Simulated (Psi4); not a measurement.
# A workflow on NaSH (SMILES [Na][SH])

We compute a geometry optimisation (M06-2X/6-31G*), then vibrational wavenumbers, then the energy (MP2-F12/cc-pVDZ-F12) of NaSH. 

Program for the calculation: Psi4 1.11.

## (1) The molecule

The species is NaSH (3 atoms), meant as a singlet with charge 0. SMILES: `[Na][SH]`. Geometry: relaxed at PBE0-D4/def2-TZVP. The run starts from this shape.

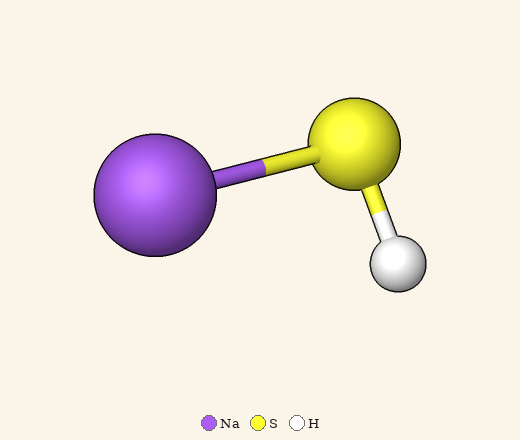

Viewed from a chosen angle; sodium purple, sulfur yellow, hydrogen white.

## (2) A geometry optimisation at M06-2X/6-31G(d) (density fitting, Cartesian functions) (run 1)

Input file job.in:

```
memory 1600 MB

molecule molecule1 {
  0 1
  Na     1.522800    -0.206700     0.802700
  S     -0.548100     0.679300    -0.223400
  H     -0.985700    -0.537400    -0.592500
  units angstrom
}

set globals {
  basis 6-31G*
  geom_maxiter 60
}

result, w = optimize('m06-2x', return_wfn=True)
```

The run is started by

```bash
psi4 job.in job.out -n 1
```

job.out:

```text
[...]
  Running in cs symmetry.
[...]
  Nuclear repulsion =   45.938957895791965
[...]
  Multiplicity = 1
[...]
  Nalpha       = 14
  Nbeta        = 14
[...]
    Number of basis functions: 40
[...]
   @DF-RKS iter   1:  -560.92642491130505   -2.69134e-01   1.15946e-02 DIIS/ADIIS
[...]
   @DF-RKS iter   6:  -561.03370817249402   -3.29692e-12   3.96457e-09 DIIS
[...]
  @DF-RKS Final Energy:  -561.03370817249402
   => Energetics <=
    Nuclear Repulsion Energy =             45.9616123168063382
    One-Electron Energy =                -871.6405578370363401
    Two-Electron Energy =                 283.8532832713485732
    DFT Exchange-Correlation Energy =     -19.2080459236126622
    Empirical Dispersion Energy =           0.0000000000000000
    VV10 Nonlocal Energy =                  0.0000000000000000
    Total Energy =                       -561.0337081724940163
[...]
  -Total Gradient:
     Atom            X                  Y                   Z
    ------   -----------------  -----------------  -----------------
       1        0.000219308004    -0.000089295538     0.000000000000
       2        0.000280658015     0.000549512232     0.000000000000
       3        0.000183164603     0.000283406840     0.000000000000
[...]
    Final optimized geometry and variables:
    Molecular point group: cs
    Full point group: Cs
    Geometry (in Angstrom), charge = 0, multiplicity = 1:
    NA           1.369747494488    -0.501340533342     0.000000000000
    S           -0.937478669444     0.386853577225     0.000000000000
    H           -1.505265378824    -0.836263125941     0.000000000000
    Psi4 run time: 0:00:06.18
[...]
```

Standard output:

```text
Optimizer: Optimization complete!
```

Wall time 7.2 s (1 thread of Intel Xeon Platinum 8488C (Sapphire Rapids), shared host); peak memory 0.41 GiB.

The path in brief:

| step | energy from the first frame kept (eV) | largest force (eV/Å) |
| --- | --- | --- |
| 0 | 0.0000 | 0.1209 |
| 1 | -0.0003 | 0.0323 |
| 2 | -0.0003 | 0.0317 |

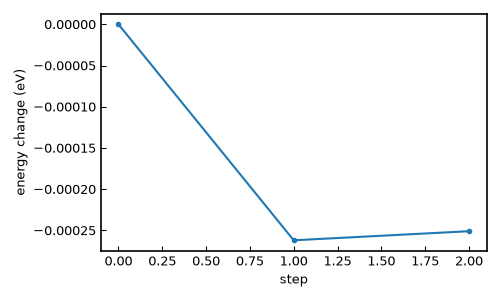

Energy along the run.

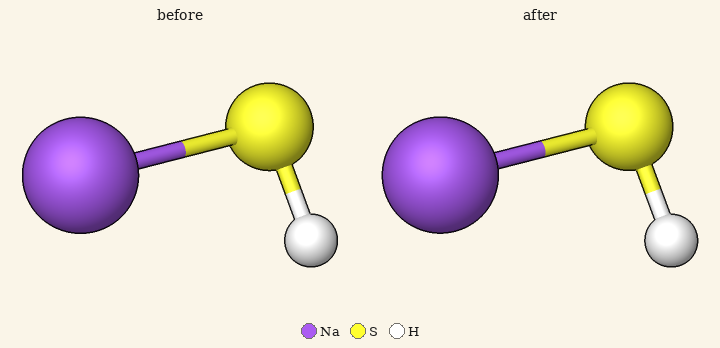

Before and after, at one scale.

After the run. Bond lengths: Na1–S2 2.472 Å, S2–H3 1.348 Å. Angles: Na1–S2–H3 93.8°.

## (3) Vibrational wavenumbers at M06-2X/6-31G(d) (density fitting, Cartesian functions) (run 2)

Input file run.py:

```python
import psi4

psi4.set_memory(1600000000)
psi4.set_num_threads(1)
psi4.set_output_file('hnas.out', False)

m = psi4.geometry("""
0 1
Na     2.87544885    -0.38855226     1.51589861
S     -1.03384460     1.28231146    -0.42127664
H     -1.87266190    -1.01860584    -1.12539238
units bohr
""")

psi4.set_options(dict(basis='6-31G*', t=298.15, rotational_symmetry_number=1))

result = psi4.frequency("M06-2X")
print('E =', round(result, 9))
for k in ('ZPVE', 'ENTHALPY', 'GIBBS FREE ENERGY'):
    print(f'{k}: {psi4.variable(k):.8f} Eh')
for k, v in sorted(psi4.core.scalar_variables().items()):
    print(f'{k:45s} {v:18.10f}')
```

The run is started by

```bash
python run.py
```

hnas.out:

```text
[...]
  Running in cs symmetry.
[...]
  Nuclear repulsion =   45.961599089586677
[...]
  Multiplicity = 1
[...]
  Nalpha       = 14
  Nbeta        = 14
[...]
    Number of basis functions: 40
[...]
   @DF-RKS iter   1:  -560.92621440696689   -2.70559e-01   1.16073e-02 DIIS/ADIIS
[...]
  Running in c1 symmetry.
[...]
   @DF-RKS iter  10:  -561.03370817440668   -4.20641e-12   4.21890e-09 DIIS
[...]
  @DF-RKS Final Energy:  -561.03370817440668
   => Energetics <=
    Nuclear Repulsion Energy =             45.9615858900782257
    One-Electron Energy =                -871.6405034697022529
    Two-Electron Energy =                 283.8532548294926414
    DFT Exchange-Correlation Energy =     -19.2080454242753049
    Empirical Dispersion Energy =           0.0000000000000000
    VV10 Nonlocal Energy =                  0.0000000000000000
    Total Energy =                       -561.0337081744066836
[...]
  -Total Gradient:
     Atom            X                  Y                   Z
    ------   -----------------  -----------------  -----------------
       1        0.000219386432    -0.000089308437     0.000000016857
       2        0.000281239016     0.000550873723    -0.000001223067
       3        0.000182514860     0.000282066558    -0.000000652621
[...]
  ==> Harmonic Vibrational Analysis <==
[...]
  Freq [cm^-1]                 335.3499            373.3506           2695.9846
[...]
  IR activ [km/mol]            21.1145             19.5658             53.5627
[...]
  Total E_0, Enthalpy at 0 [K]                                                         -561.02595173 [Eh]
[...]
  Total H, Enthalpy at  298.15 [K]                                                     -561.02146097 [Eh]
[...]
  Total G, Gibbs energy at  298.15 [K]                                                 -561.05056366 [Eh]
[...]
```

The script printed:

```text
Warning: used thermodynamics relations inappropriate for low-frequency modes: ['335.3499' '373.3506']
E = -561.033708173
ZPVE: 0.00775644 Eh
ENTHALPY: -561.02146097 Eh
GIBBS FREE ENERGY: -561.05056366 Eh
CURRENT ENERGY                                   -561.0337081729
CURRENT REFERENCE ENERGY                         -561.0337081729
DD SOLVATION ENERGY                                 0.0000000000
DFT FUNCTIONAL TOTAL ENERGY                      -561.0337081729
DFT TOTAL ENERGY                                 -561.0337081729
DFT VV10 ENERGY                                     0.0000000000
DFT XC ENERGY                                     -19.2080457997
ENTHALPY                                         -561.0214609688
ENTHALPY CORRECTION                                 0.0122472040
FINDIF NUMBER                                      11.0000000000
GIBBS FREE ENERGY                                -561.0505636587
GIBBS FREE ENERGY CORRECTION                       -0.0168554859
GRID ELECTRONS ALPHA                               14.0000049343
GRID ELECTRONS BETA                                14.0000049343
GRID ELECTRONS TOTAL                               28.0000098685
NUCLEAR REPULSION ENERGY                           45.9615990896
ONE-ELECTRON ENERGY                              -871.6405301950
PCM POLARIZATION ENERGY                             0.0000000000
PE ENERGY                                           0.0000000000
SCF ITERATION ENERGY                             -561.0337081729
SCF ITERATIONS                                     10.0000000000
SCF TOTAL ENERGY                                 -561.0337081729
THERMAL ENERGY                                   -561.0224051534
THERMAL ENERGY CORRECTION                           0.0113030195
TWO-ELECTRON ENERGY                               283.8532687323
ZERO K ENTHALPY                                  -561.0259517294
ZPVE                                                0.0077564434
```

It took 26 s on 1 thread of Intel Xeon Platinum 8488C (Sapphire Rapids), shared host; peak memory 0.4 GiB.

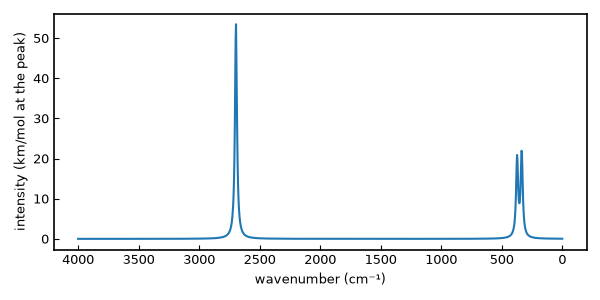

Harmonic infrared spectrum, unscaled, lines broadened by 10 cm⁻¹.

## (4) The energy at MP2-F12/cc-pVDZ-F12 (density fitting, density fitting for correlation) (run 3)

Input file hnas.dat:

```
memory 1600 mb

molecule m {
  0 1
  Na     1.521622    -0.205613     0.802179
  S     -0.547087     0.678570    -0.222930
  H     -0.990970    -0.539023    -0.595532
  symmetry c1
}

set freeze_core true

result, w = energy('mp2-f12/cc-pVDZ-F12', return_wfn=True)
print_variables()
```

The run is started by

```bash
psi4 hnas.dat hnas.out -n 1
```

hnas.out:

```text
[...]
  Running in c1 symmetry.
[...]
  Nuclear repulsion =   45.961599119373695
[...]
  Multiplicity = 1
[...]
  Nalpha       = 14
  Nbeta        = 14
[...]
    Number of basis functions: 87
[...]
   @DF-RHF iter   1:  -559.94888641532850   -4.60970e-01   4.19859e-03 DIIS/ADIIS
[...]
   @DF-RHF iter  11:  -560.02679702446801   -9.77707e-12   5.13506e-09 DIIS
[...]
    Orbital Energies [Eh]
    ---------------------
    Doubly Occupied:
       1A    -91.849873     2A    -40.495118     3A     -8.851706
       4A     -6.533522     5A     -6.531774     6A     -6.531079
       7A     -2.816291     8A     -1.539113     9A     -1.538756
      10A     -1.538270    11A     -0.839250    12A     -0.444095
      13A     -0.303925    14A     -0.285411
[...]
  @DF-RHF Final Energy:  -560.02679702446801
   => Energetics <=
    Nuclear Repulsion Energy =             45.9615991193736946
    One-Electron Energy =                -871.7804242473765726
    Two-Electron Energy =                 265.7920281035348467
    Total Energy =                       -560.0267970244681237
[...]
 Multipole Moments:
 ------------------------------------------------------------------------------------
     Multipole            Electronic (a.u.)      Nuclear  (a.u.)        Total (a.u.)
 ------------------------------------------------------------------------------------
 L = 1.  Multiply by 2.5417464519 to convert [e a0] to [Debye]
 Dipole X            :          5.9725624           -2.7168631            3.2556993
 Dipole Y            :         -1.1330978           -0.3049107           -1.4380085
 Dipole Z            :          0.0000000            0.0000000            0.0000000
 Magnitude           :                                                    3.5591356
[...]
```

Run time: 16 s. Hardware: 1 thread of Intel Xeon Platinum 8488C (Sapphire Rapids), shared host; peak memory 0.98 GiB.

## (5) What came out

| quantity | value |
| --- | --- |
| run 1, M06-2X/6-31G*: total energy at the end | -561.03371 Eh |
| run 1, M06-2X/6-31G*: dipole moment | 8.47 D |
| run 1, M06-2X/6-31G*: HOMO energy | -6.18 eV |
| run 1, M06-2X/6-31G*: LUMO energy | -1.35 eV |
| run 1, M06-2X/6-31G*: HOMO–LUMO gap | 4.83 eV |
| run 2, M06-2X/6-31G*: lowest harmonic wavenumber | 335 cm⁻¹ |
| run 2, M06-2X/6-31G*: highest harmonic wavenumber | 2696 cm⁻¹ |
| run 2, M06-2X/6-31G*: zero-point energy | 20.4 kJ/mol |
| run 2, M06-2X/6-31G*: ideal-gas entropy at 298.15 K (symmetry number 1 as used) | 61.3 cal/(mol K) |
| run 3, MP2-F12/cc-pVDZ-F12: total energy | -560.25074 Eh |
| run 3, MP2-F12/cc-pVDZ-F12: HOMO energy (Hartree–Fock orbitals) | -7.77 eV |
| run 3, MP2-F12/cc-pVDZ-F12: LUMO energy (Hartree–Fock orbitals) | -0.48 eV |
| run 3, MP2-F12/cc-pVDZ-F12: HOMO–LUMO gap (Hartree–Fock orbitals) | 7.29 eV |
| run 3, MP2-F12/cc-pVDZ-F12: correlation energy (10 core orbitals frozen) | -221.4 mEh |

**Reading.** The optimisation (run 1, M06-2X/6-31G*) took 3 steps and changed the energy by -0.000 eV. All 3 modes (run 2, M06-2X/6-31G*) are real, so the shape is a minimum at this level.
